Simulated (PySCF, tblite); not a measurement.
# Ge₃H₁₂N₂Si: geometry, infrared bands and NMR shifts

What infrared bands and NMR shifts should Ge₃H₁₂N₂Si (`[NH2][Ge]([GeH3])([GeH3])[NH][SiH3]`) show?

Computed with tblite 0.8.0 and PySCF 2.14.0, with density-fitted response routines of our own, on a single molecule in the gas phase. Atoms are numbered from 0 throughout.

## (1) The molecule as given

18 atoms, charge 0, multiplicity 1; geometry from: force field or distance geometry start.

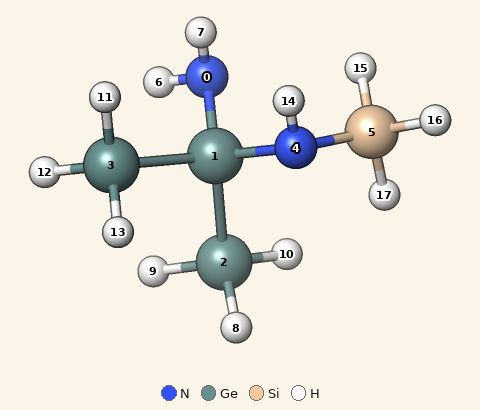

The starting geometry (nitrogen blue, germanium teal, silicon light orange, hydrogen white), atoms numbered; sticks join atoms by distance.

## (2) Relaxing the molecule with GFN2-xTB

Job settings and geometry (Å):

```
{"job": {"kind": "relax", "xc": "GFN2-xTB", "basis": "xTB"}, "charge": 0, "multiplicity": 1}
N     -1.119000     1.065000    -1.279300
Ge    -0.254900    -0.189800    -0.232300
Ge     1.874100    -0.739400    -1.202800
Ge    -1.577400    -2.174200    -0.130100
N     -0.016500     0.462200     1.517600
Si     0.832200     2.035000     1.397900
H     -1.300700     0.618600    -2.207300
H     -2.055900     1.231900    -0.836000
H      2.632800    -1.714100    -0.272800
H      1.625300    -1.409900    -2.577800
H      2.691000     0.557500    -1.401400
H     -2.956200    -1.850800     0.510600
H     -1.785000    -2.732200    -1.545500
H     -0.843800    -3.241000     0.742100
H     -0.972000     0.673300     1.888400
H      0.076400     2.963800     0.558900
H      0.956800     2.619600     2.749200
H      2.183900     1.830700     0.848900
```

Launch:

```
$ OMP_NUM_THREADS=1 python probes_run.py task.json out
```

One launch serves the whole session: the jobs run in the order shown.

The log of the run:

```text
step      E/eV     max force
  0    -530.40186    1.708
  1    -530.53912    1.102
  2    -530.63697    0.947
  3    -530.70972    0.825
  4    -530.76930    0.527
  5    -530.79570    0.440
  6    -530.82207    0.483
  7    -530.84511    0.497
  8    -530.87216    0.642
  9    -530.89574    0.541
 10    -530.91525    0.354
 11    -530.92941    0.339
 12    -530.94111    0.241
 13    -530.94998    0.219
 14    -530.95576    0.182
 15    -530.95995    0.175
 16    -530.96291    0.133
 17    -530.96515    0.125
 18    -530.96725    0.136
 19    -530.96930    0.121
 20    -530.97153    0.129
 21    -530.97375    0.125
 22    -530.97537    0.096
 23    -530.97656    0.099
 24    -530.97791    0.109
 25    -530.97966    0.152
 26    -530.98160    0.142
 27    -530.98350    0.092
 28    -530.98537    0.120
 29    -530.98738    0.128
 30    -530.98943    0.154
 31    -530.99106    0.116
 32    -530.99218    0.081
 33    -530.99333    0.093
 34    -530.99475    0.119
 35    -530.99621    0.112
 36    -530.99748    0.106
 37    -530.99871    0.114
 38    -531.00033    0.114
 39    -531.00245    0.142
 40    -531.00444    0.104
 41    -531.00574    0.117
 42    -531.00672    0.109
 43    -531.00797    0.111
 44    -531.00972    0.139
 45    -531.01165    0.143
 46    -531.01314    0.112
 47    -531.01419    0.080
 48    -531.01518    0.094
 49    -531.01623    0.103
 50    -531.01724    0.086
 51    -531.01820    0.075
 52    -531.01921    0.072
 53    -531.02032    0.097
 54    -531.02127    0.084
 55    -531.02181    0.048
 56    -531.02212    0.044
 57    -531.02251    0.050
 58    -531.02315    0.077
 59    -531.02405    0.087
 60    -531.02480    0.056
 61    -531.02517    0.038
 62    -531.02538    0.030
 63    -531.02562    0.044
 64    -531.02604    0.057
 65    -531.02660    0.059
 66    -531.02709    0.048
 67    -531.02735    0.029
 68    -531.02750    0.034
 69    -531.02766    0.035
 70    -531.02792    0.034
 71    -531.02830    0.039
 72    -531.02876    0.057
 73    -531.02918    0.060
 74    -531.02946    0.049
 75    -531.02962    0.030
 76    -531.02974    0.024
 77    -531.02987    0.028
 78    -531.03006    0.037
 79    -531.03032    0.043
 80    -531.03057    0.032
 81    -531.03071    0.023
 82    -531.03077    0.023
 83    -531.03083    0.019
 84    -531.03093    0.026
 85    -531.03123    0.047
 86    -531.03161    0.059
 87    -531.03207    0.059
 88    -531.03244    0.035
 89    -531.03269    0.038
 90    -531.03291    0.033
 91    -531.03320    0.064
 92    -531.03363    0.055
 93    -531.03401    0.055
 94    -531.03447    0.083
 95    -531.03471    0.060
 96    -531.03510    0.062
 97    -531.03554    0.049
 98    -531.03597    0.057
 99    -531.03619    0.045
100    -531.03628    0.021
101    -531.03633    0.019
102    -531.03639    0.020
103    -531.03647    0.020
104    -531.03654    0.017
105    -531.03658    0.010
```

Step by step: (not every step is listed)

```tsv
step	energy from step 0 (eV)	largest force (eV/Å)
0	0.0000	1.7075
1	-0.1373	1.1021
2	-0.2351	0.9466
3	-0.3079	0.8249
4	-0.3674	0.5270
5	-0.3938	0.4400
6	-0.4202	0.4828
7	-0.4432	0.4973
8	-0.4703	0.6420
17	-0.5633	0.1251
26	-0.5797	0.1422
35	-0.5943	0.1120
44	-0.6079	0.1387
53	-0.6185	0.0968
62	-0.6235	0.0297
71	-0.6264	0.0387
80	-0.6287	0.0315
89	-0.6308	0.0376
98	-0.6341	0.0570
100	-0.6344	0.0214
101	-0.6345	0.0192
102	-0.6345	0.0197
103	-0.6346	0.0204
104	-0.6347	0.0171
105	-0.6347	0.0099
```

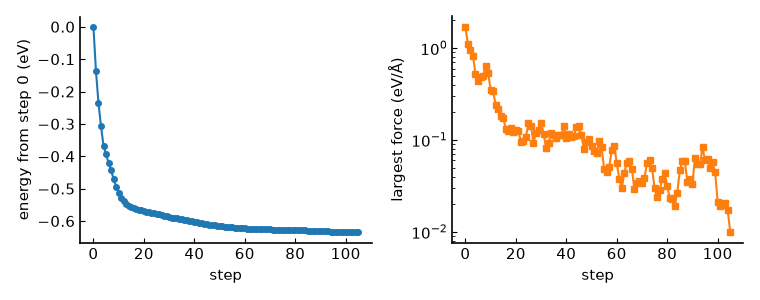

Energy and force, step by step.

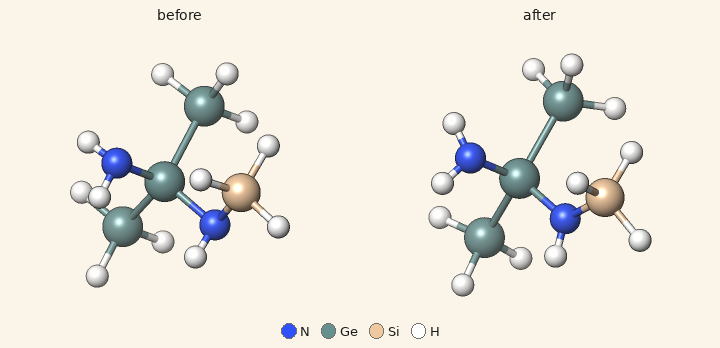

The geometry before (left) and after (right).

Distances of close pairs at the start and the end, largest changes first:

```tsv
bond	before (Å)	after (Å)	change (Å)
N4–Si5	1.791	1.726	-0.065
Ge3–H13	1.561	1.503	-0.058
Ge2–H8	1.546	1.500	-0.046
Ge3–H11	1.554	1.510	-0.045
Ge2–H10	1.546	1.501	-0.044
Ge1–N4	1.883	1.840	-0.043
Ge2–H9	1.550	1.510	-0.040
Ge1–Ge3	2.387	2.426	+0.039
```

The end geometry stands in the next job.

## (3) Harmonic vibrations with GFN2-xTB

Job settings and geometry (Å):

```
{"job": {"kind": "ir", "xc": "GFN2-xTB", "basis": "xTB"}, "charge": 0, "multiplicity": 1}
N     -1.134866     0.923067    -1.509586
Ge    -0.285202    -0.275887    -0.397861
Ge     1.913361    -0.521229    -1.315899
Ge    -1.710022    -2.170883     0.115332
N     -0.119355     0.558145     1.233737
Si     0.852235     1.951100     1.542499
H     -0.904783     0.866394    -2.491738
H     -2.139398     1.002268    -1.425706
H      2.939628    -1.102602    -0.389163
H      1.944181    -1.435903    -2.516936
H      2.498711     0.764510    -1.824149
H     -2.993240    -1.736015     0.781235
H     -2.188605    -2.958594    -1.078483
H     -1.151537    -3.214581     1.041011
H     -0.913868     0.455914     1.846656
H      0.347132     3.176284     0.907271
H      0.854612     2.098371     3.000745
H      2.182257     1.625957     1.009395
```

The log of the run:

```text
mode    cm-1     km/mol
  1      33.2      1.08
  2      35.4      0.02
  3      52.8      2.56
  4      63.2      0.48
  5      69.8      0.09
  6      96.7      6.39
  7     102.3      9.42
  8     120.2      9.13
  9     138.7      2.41
 10     177.4      4.22
 11     183.5      9.49
 12     230.8     15.72
 13     278.8     43.91
 14     341.9     27.62
 15     357.3      9.55
 16     363.6      7.47
 17     387.1     49.23
 18     394.8     25.56
 19     467.9    138.95
 20     497.4    126.80
 21     567.1     64.30
 22     609.6     52.51
 23     640.4    190.46
 24     724.2    681.47
 25     753.0    184.27
 26     765.3    710.68
 27     787.2    712.28
 28     797.8    233.32
 29     814.0    142.75
 30     855.6     43.18
 31     862.9    189.78
 32     865.5     46.37
 33     870.2    221.90
 34     905.0    269.25
 35    1135.5    177.37
 36    1495.2     36.86
 37    1862.2    262.08
 38    1884.1    262.76
 39    1962.8    434.31
 40    1984.9    648.66
 41    1992.9    449.71
 42    2019.4    618.95
 43    2175.9    389.34
 44    2188.0    222.82
 45    2226.1    361.98
 46    3409.3      0.43
 47    3433.1      4.27
 48    3440.7      4.71
```

The strongest bands and the atoms that carry them (share of the mass-weighted mode):

```tsv
cm⁻¹	km/mol	atoms
724	681.5	H7 28 %, H6 24 %
765	710.7	H7 16 %, H6 13 %, H8 11 %, H13 10 %
787	712.3	H11 14 %, H12 14 %, H13 13 %, H16 11 %
1963	434.3	H12 47 %, H11 45 %
1985	648.7	H9 36 %, H10 33 %, H8 21 %
1993	449.7	H13 72 %, H12 15 %
2019	619.0	H8 58 %, H10 37 %
2176	389.3	H17 73 %, H15 21 %
```

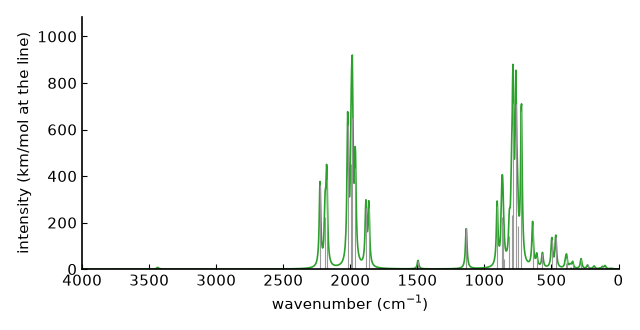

The infrared spectrum from these modes, unscaled. Lines are broadened to a width of 14 cm⁻¹ (Lorentzian).

## (4) NMR shieldings: PBE0/pcSseg-1

Same as in step 3 but for these lines:

```diff
@@ -1,2 +1,2 @@
-{"job": {"kind": "ir", "xc": "GFN2-xTB", "basis": "xTB"}, "charge": 0, "multiplicity": 1}
+{"job": {"kind": "nmr", "xc": "PBE0", "basis": "pcSseg-1"}, "charge": 0, "multiplicity": 1}
 N     -1.134866     0.923067    -1.509586
```

With the program's defaults for keys left out, this is: GIAO PBE0/pcSseg-1 NMR shielding, non-relativistic, gas phase.

The log of the run:

```text
coarse grid: 68568 points
cycle   1  E = -6635.3649972407  dE = -1.728e+00  |g| = 1.532e+00  |ddm| = 4.084e+00
cycle   2  E = -6635.1927035740  dE =  1.723e-01  |g| = 1.684e+00  |ddm| = 1.698e+00
cycle   3  E = -6635.5231733864  dE = -3.305e-01  |g| = 2.820e-01  |ddm| = 1.290e+00
cycle   4  E = -6635.5396942452  dE = -1.652e-02  |g| = 8.876e-02  |ddm| = 2.862e-01
cycle   5  E = -6635.5408728323  dE = -1.179e-03  |g| = 1.373e-02  |ddm| = 7.361e-02
cycle   6  E = -6635.5409098042  dE = -3.697e-05  |g| = 5.745e-03  |ddm| = 1.984e-02
cycle   7  E = -6635.5409169467  dE = -7.143e-06  |g| = 1.738e-03  |ddm| = 5.783e-03
final grid: 137488 points
cycle   8  E = -6635.5408983060  dE =  7.095e-07  |g| = 2.632e-03  |ddm| = 4.434e-03
cycle   9  E = -6635.5408957965  dE =  2.509e-06  |g| = 4.328e-03  |ddm| = 5.779e-03
cycle  10  E = -6635.5408998008  dE = -4.004e-06  |g| = 2.778e-04  |ddm| = 3.544e-03
cycle  11  E = -6635.5408998187  dE = -1.788e-08  |g| = 4.379e-05  |ddm| = 3.184e-04
cycle  12  E = -6635.5408998189  dE = -2.019e-10  |g| = 6.575e-06  |ddm| = 3.054e-05
converged SCF energy = -6635.5408998189

GIAO shielding tensors (ppm)
atom      isotropic    diamagn.    paramagn.     s11        s22        s33       span
  0 N      229.968     320.419     -90.451    199.759    237.326    252.819     53.060
  1 Ge    1316.378    2757.061   -1440.683   1203.869   1369.528   1375.735    171.866
  2 Ge    1680.070    2755.586   -1075.516   1626.872   1686.257   1727.082    100.210
  3 Ge    1677.273    2754.669   -1077.396   1641.006   1649.060   1741.753    100.747
  4 N      235.373     328.358     -92.986    211.328    234.360    260.430     49.101
  5 Si     405.300     880.563    -475.263    364.447    383.963    467.491    103.044
  6 H       31.143      32.644      -1.501     23.119     27.893     42.417     19.297
  7 H       31.143      32.592      -1.449     23.371     27.060     42.998     19.628
  8 H       28.232      29.208      -0.976     21.403     22.665     40.627     19.224
  9 H       28.401      28.957      -0.556     21.388     23.095     40.721     19.332
 10 H       27.986      29.450      -1.465     21.085     22.905     39.968     18.883
 11 H       28.417      29.112      -0.695     21.516     23.508     40.228     18.712
 12 H       28.426      28.586      -0.160     21.420     22.977     40.882     19.462
 13 H       28.306      28.735      -0.429     21.217     22.935     40.767     19.550
 14 H       31.402      35.052      -3.650     21.173     30.619     42.413     21.240
 15 H       26.646      29.386      -2.740     22.409     24.688     32.842     10.432
 16 H       26.892      29.106      -2.214     22.861     24.550     33.266     10.405
 17 H       26.949      30.557      -3.608     22.007     27.752     31.087      9.080
```

Run time: 79 s. Hardware: 1 thread of Arm Neoverse V2, shared host; peak memory 1.1 GiB.

Shifts follow as δ = σ(reference) − σ, with reference shieldings (ppm) from runs at the same level and on the same kind of geometry: ¹H TMS 31.72, ²⁹Si TMS 349.2, ¹⁵N NH3 267.7, ⁷³Ge GeMe4 1331. The references are single molecules in the gas phase, so shifts against H2O, NH3, PH3, H3PO4 or CFCl3 are not on the usual liquid scales and can be off by tens of ppm. Atoms listed in one row are averaged.

```tsv
atoms	environment	σ (ppm)	δ (ppm)
H15, H16, H17	hydrogen on a silicon bonded to N	26.83	4.89
H8, H9, H10, H11, H12, H13	hydrogen on a germanium bonded to Ge	28.29	3.42
H6, H7	hydrogen on a nitrogen bonded to Ge	31.14	0.57
H14	hydrogen on a nitrogen bonded to Ge, Si	31.40	0.31
N0	nitrogen bonded to Ge, 2 H	230.0	37.8
N4	nitrogen bonded to Ge, Si, H	235.4	32.4
Ge1	germanium bonded to 2 Ge, 2 N	1316	15
Ge2, Ge3	germanium bonded to Ge, 3 H	1679	-348
Si5	silicon bonded to N, 3 H	405.3	-56.1
```

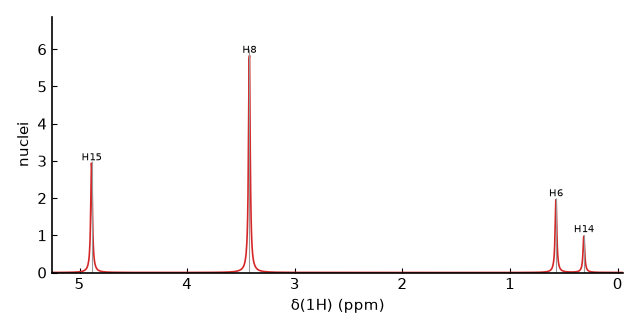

¹H lines at the computed shifts, without couplings. Lines are broadened to a width of 0.02 ppm (Lorentzian).

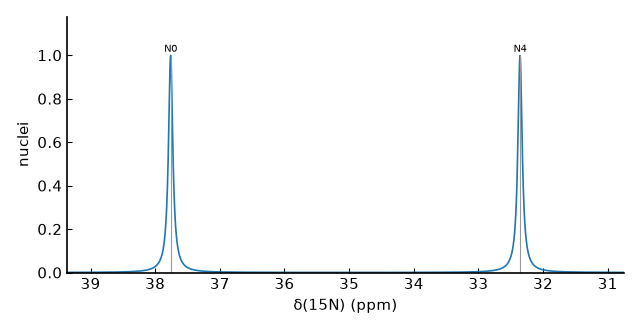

¹⁵N lines at the computed shifts, without couplings. Lines are broadened to a width of 0.08 ppm (Lorentzian).

Charges from the same density, by scheme (e):

```tsv
atoms	Mulliken	IAO	Hirshfeld	ESP fit
N0	-0.68	-0.80	-0.33	-0.90
Ge1	0.69	0.67	0.31	0.57
Ge2, Ge3	-0.02	0.17	0.19	-0.02
N4	-0.90	-0.90	-0.34	-0.84
Si5	0.61	0.75	0.33	0.58
```

IAO charges:

N0 -0.80; Ge1 0.67; Ge2 0.18; Ge3 0.16; N4 -0.90; Si5 0.75; H6 0.25; H7 0.25; H8 -0.06; H9 -0.07; H10 -0.06; H11 -0.07; H12 -0.07; H13 -0.07; H14 0.26; H15 -0.15; H16 -0.13; H17 -0.14

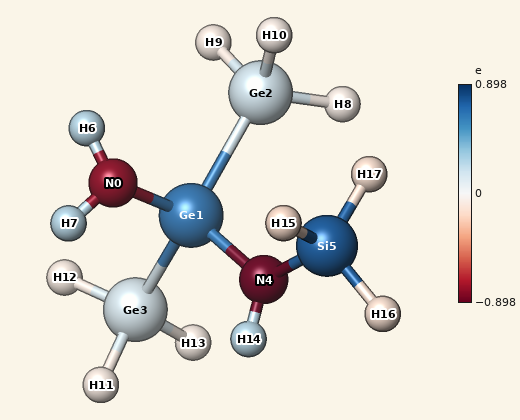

IAO charges, as colours on the atoms.

Mayer bond orders: N0–Ge1 0.88, Ge1–Ge2 0.92, Ge1–Ge3 0.90, Ge1–N4 0.81, N4–Si5 0.99.

The fields below are evaluated on a grid from the run's orbitals.

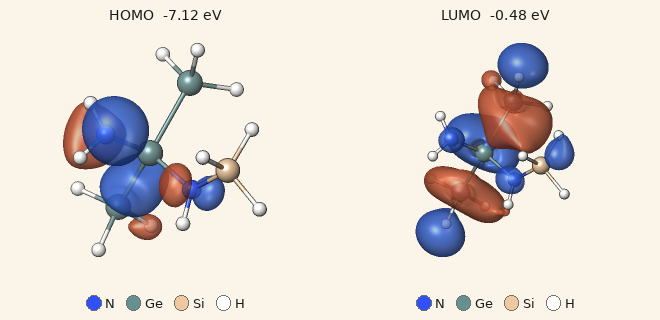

PBE0/pcSseg-1 orbitals near the gap, drawn at the value that encloses 70 % of each; the two colours are the two signs.

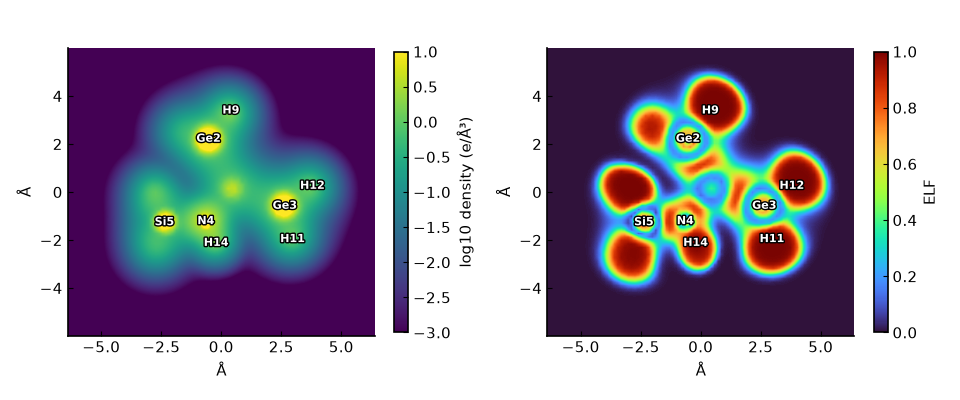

Density (left) and ELF (right) in a plane through or near 8 of the atoms.

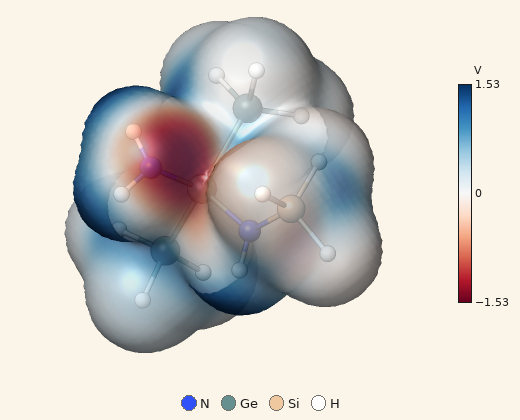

The potential that a unit positive charge feels on the 0.002 e/bohr³ surface, from -1.30 V near N0 to 1.53 V near H14.

## (5) Summary of results

| quantity | value |
| --- | --- |
| strongest single infrared mode (GFN2-xTB) | 787 cm⁻¹, 712 km/mol |
| zero-point energy (GFN2-xTB) | 66.4 kcal/mol |
| ¹H shifts against TMS (PBE0/pcSseg-1, means over atoms taken as alike) | 4.89, 3.42, 0.57, 0.31 ppm |
| ¹⁵N shifts against NH3 (PBE0/pcSseg-1) | 37.8, 32.4 ppm |
| ⁷³Ge shifts against GeMe4 (PBE0/pcSseg-1, means over atoms taken as alike) | 15, -348 ppm |
| ²⁹Si shifts against TMS (PBE0/pcSseg-1) | -56.1 ppm |
| surface potential, least and greatest | -1.30 V and 1.53 V |

In words: Relaxing lowered the energy by 0.635 eV in 105 steps; the close pair that moved most is N4–Si5, from 1.791 to 1.726 Å. All 48 modes are real, so the xTB geometry is a minimum. The strongest single mode, at 787 cm⁻¹, has its largest shares on H11, H12, H13 and H16 (the list is cut at 4 atoms). Unscaled tight-binding wavenumbers are off by several per cent, some by more. Its intensities can rank the bands wrongly. At PBE0/pcSseg-1: The widest tensor belongs to Ge1: span 172 ppm, with a paramagnetic part of -1441 ppm. At PBE0/pcSseg-1, counted by nearest atom on the grid, the HOMO lies on N0 49 %; Ge3 10 %, the LUMO on Ge1 23 %; H10, H11 about 12 % each. Spin-orbit coupling is left out, which matters for shieldings and couplings at and beside the heavy atoms.
